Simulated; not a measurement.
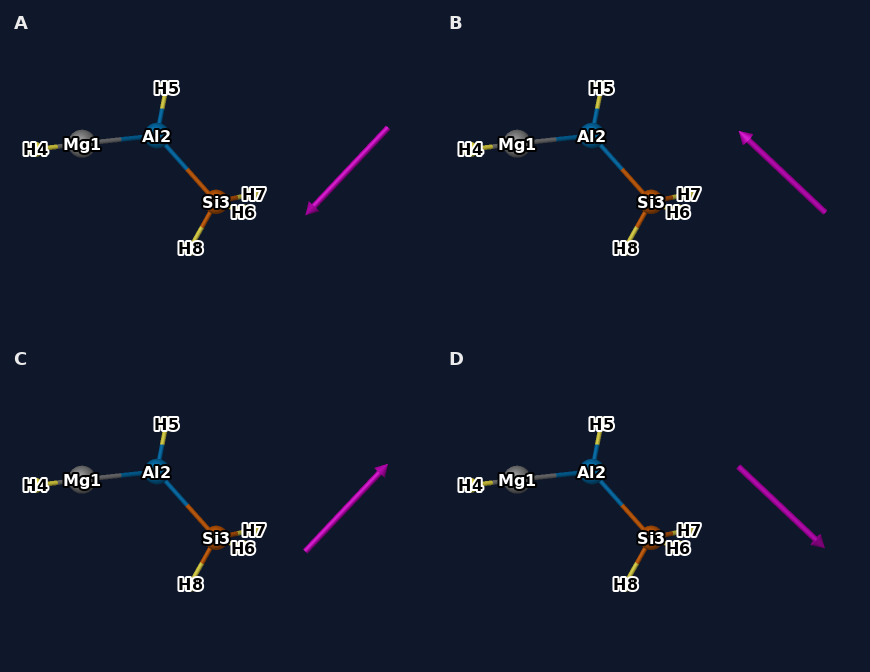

The same molecule four times, each with an arrow. The geometry was computed by an optimisation with PBE0-D4/def2-TZVP. No frequency run is at hand to confirm it as a minimum. Level of theory: RKS PBE0-D4/def2-TZVP.

Question: Which arrow points along the dipole moment, from the negative to the positive end?

Answer: B. The dipole moment is 0.81 D; it points from the side of H7 to the side of H4 (the outermost atoms at the two ends).

The PBE0-D4/def2-TZVP relaxation behind this (8 atoms in its input) took 29 s of wall time on 2 threads of Arm Neoverse V2. The host was shared, and the program was a development build.
